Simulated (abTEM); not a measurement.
# Diffracted beams against thickness: RuSi along [001]

RuSi in the cubic space group Pm3̄m, a = 2.942 Å. A parallel beam of 300 keV electrons enters along [001]; the intensities behind ever thicker crystals come from a multislice simulation (abTEM), averaged over 3 snapshots of vibrating atoms. Each diffracted beam stands for itself alone; its equivalents by symmetry are as strong.

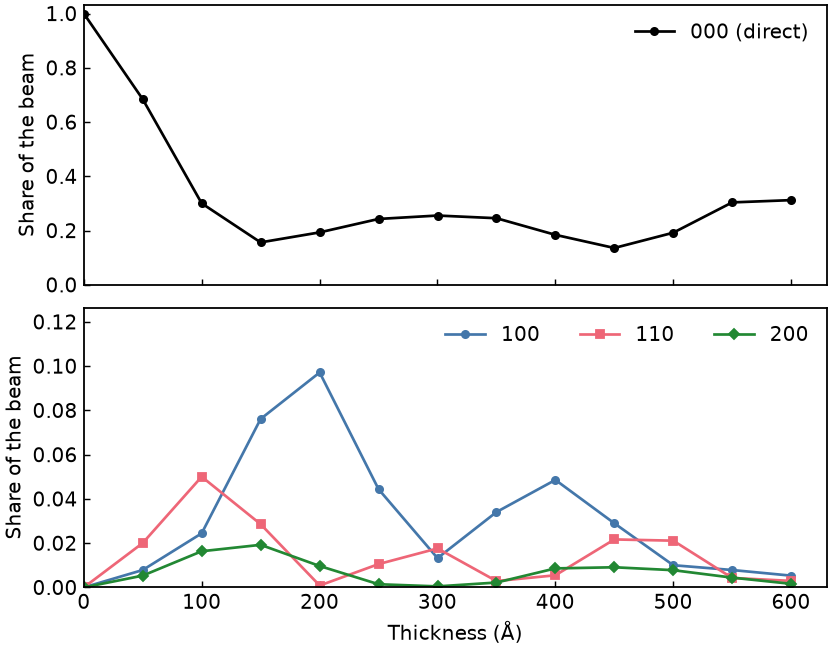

The direct beam falls to 16 % near 150 Å and is back at 26 % near 300 Å. Electrons scatter so strongly that those in the diffracted beams are scattered back again; in thick crystals intensity swings to and fro between the beams. The strongest diffracted beam, 100, reaches 9.7 % at 200 Å. The potential includes the change by bonding. With free atoms instead, the largest difference among the thicknesses shown is on 000 at 300 Å: 28.2 instead of 25.5 %. The points lie 50 Å apart, so quicker swings would not show. Whether RuSi takes this structure at room conditions isn't tested here.

Cost of the run (abTEM, diffraction pattern, SiRu): 21 s of wall time on 1 thread of Arm Neoverse V1, shared host.
